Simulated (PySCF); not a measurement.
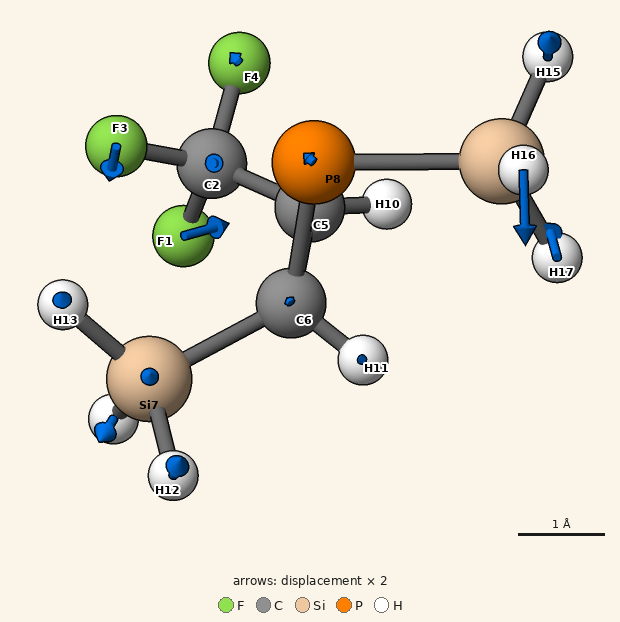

This is a relaxation of C3H8F3PSi2. The starting structure is drawn; blue arrows show the displacements, magnified 2 times. The two geometries are superimposed by the best rigid fit.

A ball-and-stick model, seen from a free direction.

The start comes from GFN2-xTB. Its atoms were then displaced at random by about 0.01 Å.

Level of theory: PBE0-D3(BJ)/def2-SVP geometry optimisation, gas phase in PySCF 2.14.0, density-fitted response routines. 

### Describe the change and its energy.

The largest move after the best rigid fit is that of an H atom, 0.46 Å. Largest moves by element: H 0.46 Å, F 0.37 Å, C 0.13 Å, Si 0.12 Å, P 0.09 Å. Among the contacts that change: H–Si 1.448 → 1.494 Å, P–Si 2.226 → 2.271 Å, C–F 1.356 → 1.332 Å, C–H 1.072 → 1.096 Å. Bond angles that change, for instance: C–C–Si 123.1° → 126.7°, C–C–H 119.5° → 116.3°, C–C–P 116.1° → 119.2°. After 11 geometry steps the energy has fallen by 0.180 eV. The run took 3.3 min on 1 thread of Arm Neoverse V2, on a shared host.
